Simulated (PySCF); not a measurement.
# C2H3BF4: the cost of one run

Programs: PySCF 2.14.0, with density-fitted response routines of our own. Each step states its level of theory. These are calculated values for one molecule in the gas phase, unless marked as measured. Atoms count from 0, in the outputs and in this text.

## Step 1: The starting structure

10 atoms, charge 0, multiplicity 1; geometry from: GFN2-xTB. The atoms were then displaced at random by about 0.01 Å, so the start is not that level's minimum.

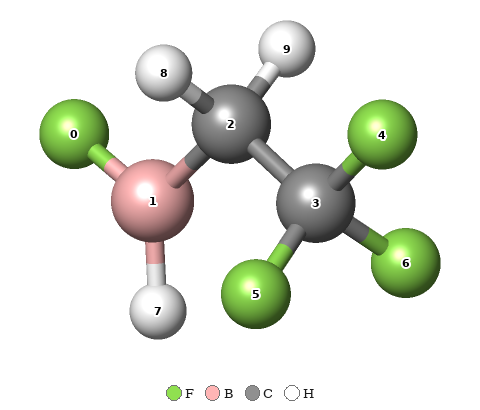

As it starts; fluorine green, boron pink, carbon grey, hydrogen white, atoms numbered; sticks join atoms by distance.

## Step 2: Optimising the geometry at PBE0-D3(BJ)/def2-SVP

Job settings and geometry (Å):

```
{"job": {"xc": "PBE0", "basis": "def2-SVP", "d3": "d3bj", "grid": 1, "shake": 0.01, "kind": "geom"}, "charge": 0, "multiplicity": 1}
F      2.628400     0.139770     0.188790
B      1.405700     0.354480    -0.306490
C      0.175950    -0.302960     0.471540
C     -1.124310    -0.037340    -0.136920
F     -2.158280    -0.619680     0.550900
F     -1.454650     1.273750    -0.199240
F     -1.245270    -0.514680    -1.385780
H      1.331920     1.004720    -1.284720
H      0.165900     0.067940     1.530490
H      0.325090    -1.386920     0.550370
```

On the command line:

```sh
OMP_NUM_THREADS=1 python probes_run.py task.json out
```

One launch serves the whole session: the jobs run in the order shown.

**Question.** How long does this first job take on 1 thread of Arm Neoverse V2, shared host, and how much memory does it need?

About 45 s, with a peak of 0.46 GiB.
